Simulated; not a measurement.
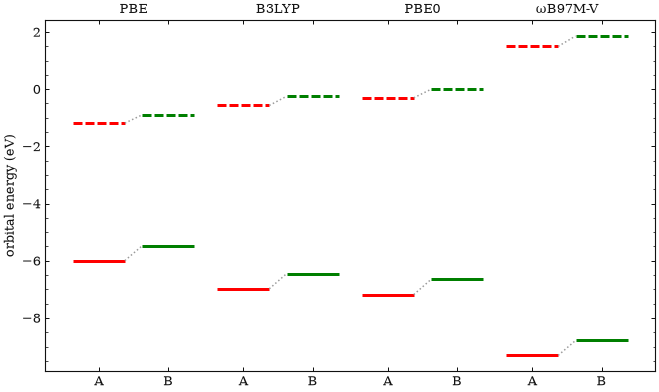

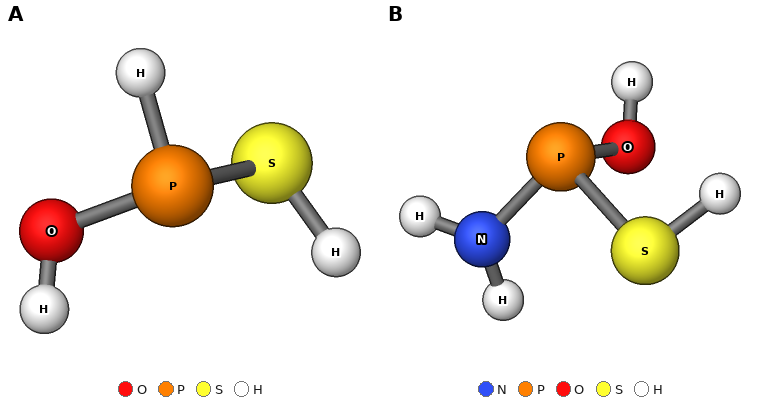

One change: A, PH₃SO (SMILES OPS, trivalent P–OH tautomer), becomes B, PNH₄SO (SMILES NP(O)S, trivalent P–OH tautomer). H on P is replaced by NH₂. HOMO (solid) and LUMO (dashed) computed in def2-TZVPP at PBE0-D4/def2-TZVP geometries, both minima by their frequencies, gas phase. Empty levels above zero depend strongly on the basis.

What does the change do to HOMO and LUMO?

PBE: the HOMO rises by 0.52 eV, the LUMO rises by 0.29 eV, and the separation goes from 4.81 to 4.58 eV. B3LYP: the HOMO rises by 0.53 eV, the LUMO rises by 0.32 eV, and the separation goes from 6.41 to 6.20 eV. PBE0: the HOMO rises by 0.53 eV, the LUMO rises by 0.30 eV, and the separation goes from 6.88 to 6.65 eV. ωB97M-V: the HOMO rises by 0.52 eV, the LUMO rises by 0.36 eV, and the separation goes from 10.80 to 10.65 eV.

Do the functionals agree on the effect?

They agree on the direction for both levels; the HOMO shift lies between 0.52 and 0.53 eV and the LUMO shift between 0.29 and 0.36 eV, while the separations themselves differ by up to 6.1 eV between functionals.
